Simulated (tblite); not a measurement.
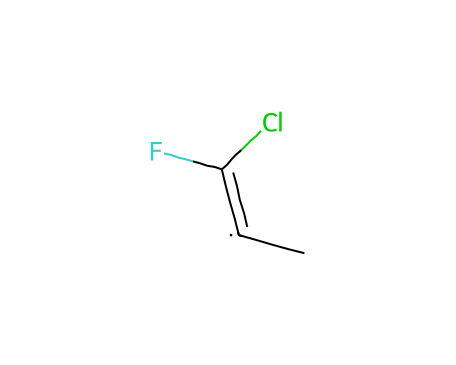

Source: calculation with tblite.

A structural formula. Charge 0, doublet.

Q: Give its SMILES.

A: C/[C]=C(/F)Cl

Q: Give the formula, hydrogens included.

A: C3H3ClF.

Run time: the GFN2-xTB harmonic vibrations run behind this (8 atoms in its input) needed 0.13 s (wall time) on one thread of Arm Neoverse V1, with a peak memory of 0.18 GiB. The host was shared with other jobs, which can slow a run.
